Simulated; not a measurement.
# ZnCdTeSe (zincblende [001] superlattice): band gap by G0W0 on LDA, part 2 of 3

Aim: the quasiparticle gap of ZnCdTeSe (zincblende [001] superlattice), starting from LDA.

LDA, then G0W0 on it, plane waves, PAW. Known limits of the many-body steps: finite bands, screening cutoff and k mesh; no spin-orbit coupling in G0W0; d shells not analysed.

So far. Step 2 (Bands along the symmetry lines): Over mesh and path the gap is 0.478 eV, direct, at k = Γ.

### 3. G0W0 on the 4×4×2 mesh

G0W0 replaces the xc potential by a self-energy built once from the orbitals of the start. Levels are corrected in the window of bands that the input names, at points of the mesh.

This step: G0W0 on LDA, plane waves, PAW.

input.yaml

```yaml
crystal:
  lattice:
    - [4.2477516389, 0.0, 0.0]
    - [0.0, 4.2384241086, 0.0]
    - [0.0, 0.0, 23.9974504497]
  atoms:
    - { symbol: Cd, position: [0.0, 0.0, 0.0346465695] }
    - { symbol: Se, position: [0.5, 0.0, 0.097386858] }
    - { symbol: Cd, position: [0.5, 0.5, 0.1604098875] }
    - { symbol: Se, position: [0.0, 0.5, 0.2228865684] }
    - { symbol: Cd, position: [0.0, 0.0, 0.2857756091] }
    - { symbol: Se, position: [0.5, 0.0, 0.3482697111] }
    - { symbol: Cd, position: [0.5, 0.5, 0.4111120699] }
    - { symbol: Se, position: [0.0, 0.5, 0.4740668604] }
    - { symbol: Zn, position: [0.0, 0.0, 0.5266492238] }
    - { symbol: Te, position: [0.5, 0.0, 0.5885479153] }
    - { symbol: Zn, position: [0.5, 0.5, 0.6507445728] }
    - { symbol: Te, position: [0.0, 0.5, 0.7129711919] }
    - { symbol: Zn, position: [0.0, 0.0, 0.7754138374] }
    - { symbol: Te, position: [0.5, 0.0, 0.8376144462] }
    - { symbol: Zn, position: [0.5, 0.5, 0.9001038283] }
    - { symbol: Te, position: [0.0, 0.5, 0.9618497267] }
kpoints:
  mp_grid: { grid: [4, 4, 2] }
hamiltonian:
  xc: lda
scf:
  occupations: { method: fixed }
gw:
  n_empty_bands: 1289
  ecut_chi: 120.0
  qp_bands: [v4, c4]
  qp_kpoints: band_edges
  screening: { model: contour_deformation }
```

The run is started by

```sh
$ dft run input.yaml --threads 3 --pin off --max-ram 92160MiB --backend cuda --events-out ev --progress --plain --runs-dir out --devices 1 --max-vram 13GiB
```

Numbers of over 12 decimals in the logs are rounded to 6 here.

The log of the run:

```text
GPUs: using 1 of 1 available (devices: 1).
[...]
GPU FFT provider: cuFFT
GPU libraries: cuBLAS 13.8.2, cuFFT 12.4.0, cuSOLVER 12.3.4
Crystal: 16 atoms, lattice volume = 432.045 Å³
Basis set: ecut = 420 eV, 8401 PW (Γ)
Bands: 154, of which v1, the nominal top of the filled ones, is band 128 counted from 1 (127 counted from 0)
Symmetry: 4 space group operations
[...]
k-points: 18 of 32
[...]
GPU buffer pool allocated for 145800 grid points (all kernels)
[...]
SCF iter   1: F=—  HF=-94305.744215 eV  |F-HF|=—  |Δ(HF+E_count)|=         —  Δρ=6.06e-3  dr2=1.33e-1  ethr=1.77e-3  ⟨swp⟩=5.0  Hψ=8649  notcnv=0  defer=412
[...]
SCF iter   9: F=-94305.706537 eV  HF=-94305.706537 eV  |F-HF|=6.53e-8  |Δ(HF+E_count)|=   4.53e-8  Δρ=4.44e-6  dr2=6.82e-8  ethr=3.91e-11  ⟨swp⟩=12.3  Hψ=13615  notcnv=0
SCF 1 converged in 9 iterations: F = -94305.706537 eV  dr2 = 6.82e-8
[...]
NSCF: frozen V_eff on 18 k-points
the band table was solved once the SCF had ended and its energy, with any forces and stress, was formed, with the checks that follow a solve (10060 applications of the Hamiltonian). They found nothing against the state; the energy, forces and stress were not computed again (output.eigenvalues in the input reference)
[...]
G₀W₀ screening: q 1/18
[... further progress lines ...]
SCF converged after 9 iterations
Free energy (F): -94305.706537 eV
[...]
Internal energy: -94305.706537 eV  (E = F + TS)
E sigma→0 (E₀):  -94305.706537 eV
Fermi energy:    7.784656 eV
[...]
--- Band table (eV; the first three rows and the last of 18) ---
  k-point 0: bands = [... 124 lower, 7.2253, 7.5321, 7.6751, 7.7847, 8.2581, 9.5966, 9.7755, 9.9603, ... 22 higher]
  k-point 1: bands = [... 124 lower, 7.3163, 7.3200, 7.6466, 7.7690, 8.6855, 9.0751, 9.9286, 9.9536, ... 22 higher]
  k-point 2: bands = [... 124 lower, 7.0879, 7.1294, 7.1711, 7.4748, 9.4593, 9.6261, 10.3048, 10.3524, ... 22 higher]
  k-point 17: bands = [... 124 lower, 5.3686, 5.3791, 5.3840, 5.4495, 10.2260, 10.2338, 10.2957, 10.3569, ... 22 higher]
--- G₀W₀: contour deformation, 8 samples at zero and on the imaginary axis and 2 off it, 32 q-points, 1289 empty bands' worth ---
  eigenvalues of the whole cell's RPA ε∞ on this k-mesh (on a slab, of 1 + 4πα/V) = 13.1394, 18.3964, 22.6705; static W/v taken at q = 0 is 0.013081
  gw.qp_kpoints: band_edges: 12 of 18 stored k-points solved, in 1 pass; an edge of the gap read off the rows below is read off those points alone
    valence top: of the k-points left out ik 9 came nearest to being solved in a further pass, in band 128 (counted from 1, as in the quasiparticle table): it holds the edge there only if its correction is more favourable than any solved in that band by at least 0.933 eV; those differ by 0.062 eV
    conduction bottom: of the k-points left out ik 10 came nearest to being solved in a further pass, in band 129 (counted from 1, as in the quasiparticle table): it holds the edge there only if its correction is more favourable than any solved in that band by at least 2.070 eV; those differ by 0.212 eV
  `?` marks the rows in doubt; gw_qp.tsv's column doubts and the gw_qp event give each row's grounds
    ik  band        ε_KS         Σx   Σc(E_QP)       V_xc       Z   E_QP_lin       E_QP  E_QP is
     0   125      7.2253   -18.6042     1.6623   -16.5434  0.7398     6.8002     6.8268  root
     0   126      7.5321   -19.1458     1.1463   -17.6730  0.7501     7.1940     7.2057  root
     0   127      7.6751   -19.4156     1.5487   -17.4811  0.7459     7.2667     7.2893  root
     0   128      7.7847   -19.0190     1.4691   -17.1793  0.7464     7.3946     7.4141  root
     0   129      8.2581   -10.5094    -3.2660   -14.2151  0.7725     8.7417     8.6978  root
     0   130      9.5966   -10.2276    -3.6396   -14.2463  0.7438    10.0041     9.9758  root
     0   131      9.7755   -10.0247    -3.7924   -14.2419  0.7403    10.2222    10.2003  root
     0   132      9.9603    -8.3183    -3.8140   -12.4771  0.7595    10.3204    10.3051  root
     1   125      7.3163   -19.5256     1.7384   -17.4037  0.7411     6.9106     6.9329  root
     1   126      7.3200   -19.2513     1.7053   -17.1549  0.7410     6.9047     6.9289  root
     1   127      7.6466   -19.2523     1.5382   -17.3248  0.7456     7.2337     7.2574  root
     1   128      7.7690   -18.9010     1.4608   -17.0690  0.7461     7.3782     7.3979  root
     1   129      8.6855   -12.0692    -2.6831   -15.0214  0.7625     8.9613     8.9546  root
     1   130      9.0751   -10.8390    -3.5779   -14.8548  0.7522     9.5746     9.5130  root ?
     1   131      9.9286    -7.5812    -3.7768   -11.6626  0.7627    10.2438    10.2332  root
     1   132      9.9536    -8.0640    -3.8000   -12.1943  0.7607    10.2974    10.2838  root
     2   125      7.0879   -18.8025     1.5719   -16.8431  0.7434     6.6777     6.7005  root
     2   126      7.1294   -18.7741     1.7239   -16.6443  0.7396     6.6946     6.7234  root
     2   127      7.1711   -18.3835     1.4640   -16.5377  0.7449     6.7677     6.7893  root
     2   128      7.4748   -19.0367     1.5936   -17.0462  0.7440     7.0519     7.0778  root
     2   129      9.4593    -9.4571    -3.7770   -13.6749  0.7637     9.9459     9.9000  root ?
     2   130      9.6261    -9.1463    -3.9244   -13.5252  0.7638    10.1409    10.0806  root ?
     2   131     10.3048    -9.6951    -4.1391   -14.3569  0.7534    10.8605    10.8275  root ?
     2   132     10.3524    -8.9814    -4.0419   -13.4476  0.7530    10.8155    10.7767  root
     3   125      6.9559   -18.3579     1.5235   -16.4516  0.7415     6.5508     6.5731  root
     3   126      7.0881   -17.9529     1.4077   -16.1691  0.7437     6.6912     6.7120  root
     3   127      7.1912   -19.1865     1.7570   -17.0322  0.7400     6.7681     6.7939  root
     3   128      7.4651   -18.9659     1.5873   -16.9802  0.7440     7.0403     7.0667  root
     3   129      9.4905    -9.6821    -3.7358   -13.8525  0.7622     9.9665     9.9250  root
     3   130      9.7540    -9.3620    -3.9027   -13.7115  0.7611    10.2527    10.2008  root
     3   131     10.0258    -9.2637    -4.0263   -13.7892  0.7581    10.5588    10.5250  root ?
     3   132     10.2804    -9.6063    -4.1383   -14.2734  0.7544    10.8407    10.8093  root ?
     4   125      6.7887   -18.0693     1.7665   -15.8756  0.7379     6.3238     6.3615  root
     4   126      6.7938   -18.0403     1.7504   -15.8676  0.7379     6.3362     6.3715  root
     4   127      6.8175   -18.0945     1.7551   -15.9150  0.7381     6.3567     6.3930  root
     4   128      6.8733   -17.8713     1.7057   -15.7490  0.7380     6.4236     6.4566  root
     4   129      9.4905    -8.9481    -3.9267   -13.3297  0.7672    10.0062     9.9454  root ?
     4   130      9.5145    -8.9419    -3.9475   -13.3471  0.7671    10.0371     9.9721  root ?
     4   131     10.2804    -9.2456    -4.1359   -13.8370  0.7523    10.8028    10.7359  root ?
     4   132     10.3086    -9.2503    -4.1576   -13.8659  0.7523    10.8371    10.7667  root ?
     5   125      6.7887   -18.0693     1.7665   -15.8756  0.7379     6.3238     6.3615  root
     5   126      6.7938   -18.0403     1.7504   -15.8676  0.7379     6.3362     6.3715  root
     5   127      6.8175   -18.0944     1.7550   -15.9149  0.7381     6.3567     6.3930  root
     5   128      6.8733   -17.8712     1.7057   -15.7488  0.7380     6.4236     6.4566  root
     5   129      9.6518    -9.2044    -3.9117   -13.5636  0.7634    10.1519    10.0994  root
     5   130      9.7099    -9.2453    -3.9430   -13.6397  0.7620    10.2182    10.1612  root ?
     5   131      9.8402    -9.0515    -4.0144   -13.5240  0.7630    10.3649    10.2983  root ?
     5   132      9.8676    -9.0968    -4.0171   -13.5711  0.7614    10.3902    10.3247  root ?
     6   125      7.0726   -18.8461     1.5872   -16.8727  0.7428     6.6638     6.6863  root
     6   126      7.1353   -18.5175     1.5007   -16.6307  0.7443     6.7267     6.7493  root
     6   127      7.2065   -18.5121     1.6576   -16.4504  0.7405     6.7742     6.8024  root
     6   128      7.6361   -18.5909     1.4983   -16.7163  0.7448     7.2390     7.2598  root
     6   129      9.4646    -9.3810    -3.7876   -13.6098  0.7627     9.9520     9.9058  root ?
     6   130      9.5620    -9.0694    -3.9016   -13.4220  0.7632    10.0688    10.0130  root ?
     6   131     10.1855    -9.1121    -4.1037   -13.6678  0.7547    10.6963    10.6376  root ?
     6   132     10.2965    -9.5848    -4.1287   -14.1733  0.7528    10.8264    10.7563  root ?
     7   125      6.9343   -18.4473     1.5540   -16.5115  0.7407     6.5303     6.5525  root
[...]
7   130      9.6804    -9.1936    -3.8890   -13.5258  0.7603    10.1721    10.1236  root ?
     7   131      9.9809    -9.2118    -4.0319   -13.6996  0.7586    10.5001    10.4367  root ?
     7   132     10.2380    -9.5613    -4.1200   -14.2027  0.7549    10.7908    10.7594  root ?
[...]
12   129      9.3971    -8.9379    -3.9249   -13.3177  0.7642     9.9129     9.8520  root ?
    12   130      9.5235    -8.8673    -3.9340   -13.2567  0.7674    10.0402     9.9788  root ?
    12   131     10.2089    -9.0672    -4.1489   -13.6729  0.7536    10.7327    10.6657  root ?
    12   132     10.3214    -9.2220    -4.1493   -13.8273  0.7522    10.8454    10.7774  root ?
[...]
13   129      9.5027    -9.1257    -3.9226   -13.4990  0.7599    10.0096     9.9534  root ?
    13   130      9.6963    -9.0255    -3.9041   -13.3750  0.7637    10.1922    10.1416  root ?
    13   131      9.8764    -9.1909    -4.0108   -13.7004  0.7613    10.4085    10.3751  root ?
    13   132      9.9092    -9.0838    -4.0123   -13.5511  0.7626    10.4263    10.3642  root ?
    16   125      5.4019   -16.6103     2.0862   -14.0839  0.7205     4.9157     4.9616  root ?
    16   126      5.4151   -16.7084     2.1022   -14.1613  0.7218     4.9208     4.9703  root ?
    16   127      5.4162   -16.7393     2.1135   -14.1819  0.7206     4.9239     4.9724  root
    16   128      5.4676   -16.2931     1.9685   -13.8921  0.7231     4.9942     5.0351  root
    16   129     10.0677    -6.8285    -3.6455   -10.7293  0.7725    10.3290    10.3230  root
    16   130     10.0740    -6.8392    -3.6433   -10.7351  0.7724    10.3326    10.3266  root
    16   131     10.2561    -8.7867    -3.7963   -12.9479  0.7609    10.6395    10.6210  root
    16   132     10.3098    -8.6816    -3.8107   -12.8574  0.7609    10.6934    10.6749  root
    17   125      5.3686   -16.3220     2.0436   -13.8396  0.7201     4.8848     4.9299  root ?
    17   126      5.3791   -16.6594     2.1052   -14.1112  0.7197     4.8882     4.9361  root
    17   127      5.3840   -16.6517     2.0963   -14.1104  0.7213     4.8892     4.9390  root ?
    17   128      5.4495   -16.1044     1.9367   -13.7374  0.7232     4.9794     5.0192  root
    17   129     10.2260    -7.0048    -3.6748   -10.9228  0.7680    10.4748    10.4692  root
    17   130     10.2338    -7.0435    -3.6675   -10.9465  0.7674    10.4745    10.4693  root
    17   131     10.2957    -8.8227    -3.8077   -12.9934  0.7594    10.6771    10.6587  root
    17   132     10.3569    -8.7073    -3.8222   -12.8910  0.7590    10.7366    10.7185  root
```

Elapsed: 7.5 min, on 1 × NVIDIA H100 80GB HBM3 (shared by 6 runs) with 3 threads of AMD EPYC 7R13 (Zen 3), shared host; peak memory 11 GiB; 12 min of CPU time.

Numbers from this step:

```yaml
bands_summed: 1417
rpa_eps_infinity_on_this_mesh_eigenvalues: 13.14, 18.40, 22.67
plane_waves_in_the_screening_matrix: 1303
q_points_in_the_mesh: 32
g0w0_gap_over_the_corrected_points: 1.284 eV
k_of_the_valence_top: 0, 0, 0
k_of_the_conduction_bottom: 0, 0, 0
starting_gap_on_the_mesh: 0.4735 eV
z_at_the_valence_top: 0.7464
z_at_the_conduction_bottom: 0.7725
least_direct_g0w0_gap_over_the_corrected_points: 1.284 eV
```

Over 12 of 18 irreducible mesh points the G0W0 gap is 1.284 eV, direct, at k = Γ. The LDA gap of this run on the mesh is 0.473 eV. The two states that bound the G0W0 gap lie that far apart at the start, so the correction of the gap is 1.284 − 0.473 = +0.811 eV. The start of this run differs from the step before in mesh (6×6×2 and 4×4×2). The program marks 32 of the 96 corrected levels as in doubt (Σc rises), neither edge state among them.

Labels follow the order of the start: v1 is the top filled band, c1 the lowest empty one; levels that stay degenerate share a row, the window can cut a multiplet, doubted levels are not marked in this list, bands outside the window were not corrected, and the list may be a part of the corrected levels. Levels before and after the correction, in eV, zero at the valence-band top of each column:

```csv
,conduction bottom,valence top
Kohn-Sham,0.47,0.00
G0W0,1.28,0.00
```

```csv
,level,occupation,energy (eV)
Kohn-Sham,Γ v4,2,-0.559
Kohn-Sham,Γ v3,2,-0.253
Kohn-Sham,Γ v2,2,-0.110
Kohn-Sham,Γ v1,2,0.000
Kohn-Sham,Γ c1,0,0.473
Kohn-Sham,Γ c2,0,1.812
Kohn-Sham,Γ c3,0,1.991
Kohn-Sham,Γ c4,0,2.176
G0W0,Γ v4,2,-0.587
G0W0,Γ v3,2,-0.208
G0W0,Γ v2,2,-0.125
G0W0,Γ v1,2,0.000
G0W0,Γ c1,0,1.284
G0W0,Γ c2,0,2.562
G0W0,Γ c3,0,2.786
G0W0,Γ c4,0,2.891
```

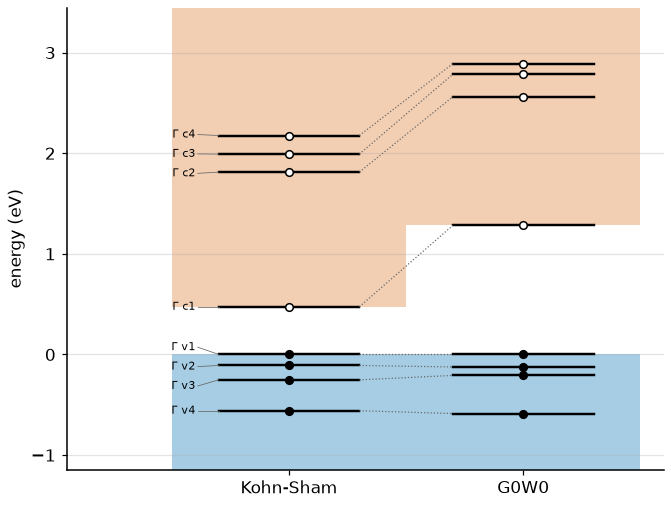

Levels before and after the correction. Shaded: valence and conduction bands. Filled marks are occupied levels, open marks empty ones.

The parts of the quasiparticle energy for the two states that bound the G0W0 gap, in eV on the run's own scale (QP = start + Σx + Σc − Vxc, with Σc at the quasiparticle energy):

```csv
edge,k,band,start,Σx,Σc,Vxc,Z,QP
valence top,Γ,128,7.785,−19.019,1.469,−17.179,0.746,7.414
conduction bottom,Γ,129,8.258,−10.509,−3.266,−14.215,0.772,8.698
```

(Continued in part 3 of 3.)

[Paths, hosts, dates, memory and timing lines, banners, echoed tables and standing remarks are left out of the program output.]

[Logs are printed without paths, hosts, clocks, repeated set-up lines and the standing remarks that a program may print on its own settings, such as how far it seeks lower states.]

[Runs of the session that timed out or met a known fault of the program may be left out.]

[Cells called generated may have been cut or substituted from an entry of the Crystallography Open Database or the Materials Project.]

[Hosts, paths, dates, database ids (printed as entryN), source tags and the programs' standing remarks are cut or masked in the printed files.]

[Where an RPA ε∞ is given, it is that of the G0W0 mesh and is not shown converged in it. Names of k-points follow the symmetry that the program found, which can be lower than the space group named. Band edges on a path are those of the sampled points; other points can move an edge, and change direct to indirect where valleys lie close.]

[Hybrid gaps are those of their k-mesh and are not shown converged in it.]
